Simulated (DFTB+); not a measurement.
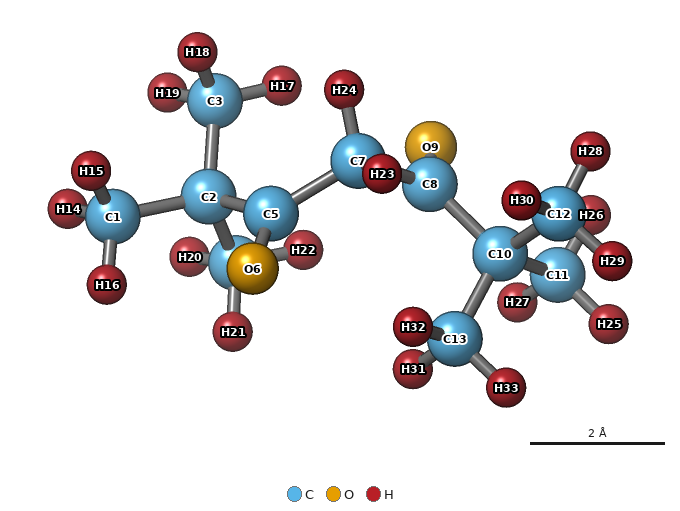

*The structure (ball-and-stick view, seen at a tilt; atoms are numbered from 1 in the order of the input).*

## C11H20O2: single-point calculation

System: C11H20O2.
Method: DFTB2, R-SCC (DFTB+ 25.1).

The geometry comes from this level: PBE0-D4/def2-TZVP.

Input (dftb_in.hsd):
```
Geometry = GenFormat {
  33 C
  C O H
     1  1     -3.314700      0.057900      1.463800
     2  1     -2.049100     -0.493500      0.814500
     3  1     -2.396800     -1.675000     -0.086200
     4  1     -1.075500     -0.944600      1.914100
     5  1     -1.356500      0.643000      0.059800
     6  2     -1.464600      1.786200      0.425900
     7  1     -0.508300      0.341000     -1.176500
     8  1      0.800300     -0.387600     -0.893300
     9  2      0.824900     -1.592300     -0.835800
    10  1      2.064300      0.450000     -0.720600
    11  1      3.209800     -0.452500     -0.284800
    12  1      2.401700      1.085800     -2.074700
    13  1      1.831400      1.545400      0.320400
    14  3     -3.790800     -0.725300      2.058500
    15  3     -4.030100      0.395000      0.709800
    16  3     -3.088900      0.904100      2.112100
    17  3     -1.507100     -2.132900     -0.519700
    18  3     -3.069700     -1.374500     -0.894700
    19  3     -2.914800     -2.435700      0.503000
    20  3     -1.562600     -1.704700      2.530500
    21  3     -0.805600     -0.106000      2.559900
    22  3     -0.167000     -1.384700      1.501600
    23  3     -0.324100      1.303300     -1.649800
    24  3     -1.078400     -0.298100     -1.852400
    25  3      4.120600      0.140000     -0.169600
    26  3      3.395700     -1.239900     -1.015900
    27  3      2.990100     -0.935100      0.669200
    28  3      2.537900      0.324800     -2.847000
    29  3      3.336500      1.644600     -1.984600
    30  3      1.631900      1.784100     -2.408700
    31  3      1.597300      1.118800      1.299000
    32  3      1.018800      2.219700      0.046700
    33  3      2.743100      2.138800      0.425600
}

Hamiltonian = DFTB {
  SCC = Yes
  SlaterKosterFiles = Type2FileNames {
    Prefix = "slakos/"
    Separator = ""
    Suffix = ".spl"
    LowerCaseTypeName = Yes
  }
  MaxAngularMomentum = {
    C = "p"
    O = "p"
    H = "s"
  }
  Filling = MethfesselPaxton {
    Temperature [Kelvin] = 10
    Order = 2
  }
}

Options = {
  WriteResultsTag = Yes
}

ParserOptions = {
  ParserVersion = 14
}
```

Run as:
```bash
dftb+ > dftb.out
```

The program's output:
```
|  DFTB+ development version (commit: a23bfb2)

Reading input file 'dftb_in.hsd'
Parser version: 14

--------------------------------------------------------------------------------
Reading SK-files:
./slakos/cc.spl
./slakos/co.spl
./slakos/ch.spl
./slakos/oo.spl
./slakos/oh.spl
./slakos/hh.spl
Done.

Processed input in HSD format written to 'dftb_pin.hsd'

Starting initialization...
--------------------------------------------------------------------------------
OpenMP threads:              1
Chosen random seed:          401520276
Current stacksize:           unlimited
Mode:                        Static calculation
Self consistent charges:     Yes
SCC-tolerance:                 0.100000E-04
Max. scc iterations:                    100
Shell resolved Hubbard:      No
Spin polarisation:           No
Nr. of up electrons:            38.000000
Nr. of down electrons:          38.000000
Periodic boundaries:         No
Electronic solver:           Relatively robust
Mixer:                       Broyden mixer
Mixing parameter:                  0.200000
Nr. of chrg. vec. in memory:            100
Max. SCC-cycles:                        100
Electronic temperature:              0.316682E-04 H      0.861734E-03 eV
Initial charges:             Set automatically (system chrg:   0.000E+00)
Included shells:             C:  s, p
                             O:  s, p
                             H:  s
Extra options:
                             Mulliken analysis

--------------------------------------------------------------------------------

***  Geometry step: 0

 iSCC Total electronic   Diff electronic      SCC error
    1   -0.33714158E+02    0.00000000E+00    0.69476564E+00
    2   -0.33753808E+02   -0.33714158E+02    0.42163318E+00
    3   -0.33774496E+02   -0.39650307E-01    0.12691801E+00
    4   -0.33774646E+02   -0.20687463E-01    0.92725912E-01
    5   -0.33776101E+02   -0.15009655E-03    0.21107039E-01
    6   -0.33776173E+02   -0.14550182E-02    0.22753687E-02
    7   -0.33776173E+02   -0.72696317E-04    0.26339132E-02
    8   -0.33776174E+02    0.55517318E-06    0.18370507E-03
    9   -0.33776174E+02   -0.10861540E-05    0.27653812E-04
   10   -0.33776174E+02   -0.42339323E-08    0.12168334E-04
   11   -0.33776174E+02   -0.21738344E-09    0.19006191E-05

Total Energy:                      -33.1074251631 H         -900.8989 eV
Extrapolated to 0K:                -33.1074251631 H         -900.8989 eV
Total Mermin free energy:          -33.1074251631 H         -900.8989 eV
Force related energy:              -33.1074251631 H         -900.8989 eV

--------------------------------------------------------------------------------
--------------------------------------------------------------------------------
SCC                                    +       0.03 ( 92.7%)       0.04 ( 92.1%)
--------------------------------------------------------------------------------
Missing                                +       0.00 (  7.3%)       0.00 (  7.9%)
Total                                  =       0.03 (100.0%)       0.04 (100.0%)
--------------------------------------------------------------------------------
```

File band.out:
```
 KPT            1  SPIN            1  KWEIGHT    1.0000000000000000
     1    -24.3831  2.00000
     2    -24.2906  2.00000
     3    -19.0464  2.00000
     4    -18.8799  2.00000
     5    -17.3762  2.00000
     6    -15.7064  2.00000
     7    -15.5836  2.00000
     8    -15.5422  2.00000
     9    -15.4767  2.00000
    10    -14.5105  2.00000
    11    -13.6910  2.00000
    12    -12.2156  2.00000
    13    -11.6112  2.00000
    14    -11.2184  2.00000
    15    -10.8196  2.00000
    16    -10.6892  2.00000
    17    -10.4946  2.00000
    18    -10.2629  2.00000
    19    -10.1292  2.00000
    20     -9.8132  2.00000
    21     -9.7444  2.00000
    22     -9.4773  2.00000
    23     -9.2371  2.00000
    24     -9.1066  2.00000
    25     -8.9604  2.00000
    26     -8.9015  2.00000
    27     -8.8213  2.00000
    28     -8.7191  2.00000
    29     -8.6677  2.00000
    30     -8.6653  2.00000
    31     -8.5288  2.00000
    32     -8.3229  2.00000
    33     -8.1573  2.00000
    34     -8.0898  2.00000
    35     -8.0234  2.00000
    36     -7.9294  2.00000
    37     -5.8801  2.00000
    38     -5.6133  2.00000
    39     -1.4661  0.00000
    40     -1.0676  0.00000
    41      6.7165  0.00000
    42      6.9016  0.00000
    43      7.3366  0.00000
    44      7.4617  0.00000
    45      7.5470  0.00000
    46      7.6566  0.00000
    47      8.8349  0.00000
    48      9.1562  0.00000
    49      9.2625  0.00000
    50      9.3093  0.00000
    51      9.4419  0.00000
    52      9.7999  0.00000
    53      9.9185  0.00000
    54     10.1217  0.00000
    55     10.4890  0.00000
    56     11.2318  0.00000
    57     11.3049  0.00000
    58     11.3977  0.00000
    59     11.5448  0.00000
    60     11.6236  0.00000
    61     11.8545  0.00000
    62     12.7712  0.00000
    63     13.9072  0.00000
    64     14.7048  0.00000
    65     15.4546  0.00000
    66     15.5712  0.00000
    67     15.6357  0.00000
    68     15.8615  0.00000
    69     16.1242  0.00000
    70     16.3934  0.00000
    71     32.4428  0.00000
    72     33.1599  0.00000
```

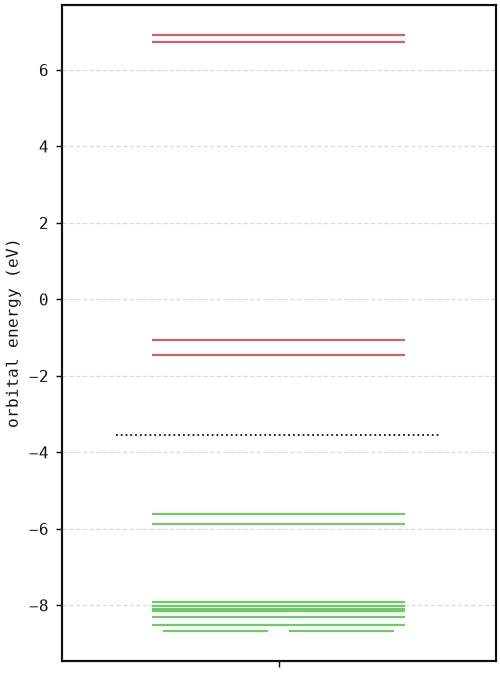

*Orbital energies near the frontier; the dotted line parts filled from empty levels, and levels within 0.02 eV of each other stand side by side.*

Highest filled −5.61 eV, lowest empty −1.47 eV, 4.14 eV apart.

Results in brief:

```tsv
quantity	value
outcome	converged
Mermin free energy	−33.107425 hartree
basis functions	72
HOMO	−5.61 eV
LUMO	−1.47 eV
dipole moment	0.62 D
hardware	1 thread of AMD EPYC (Zen 3), 32 GiB of memory available, shared host
peak memory	0.067 GiB
```

Remarks:

Settings chosen away from the usual ones: electronic_temperature.

The DFTB+ run behind this (33 atoms in its input) needed 0.12 s of wall time on one thread of AMD EPYC 7R43 (Zen 3). The machine was shared with other jobs, which can slow a run.
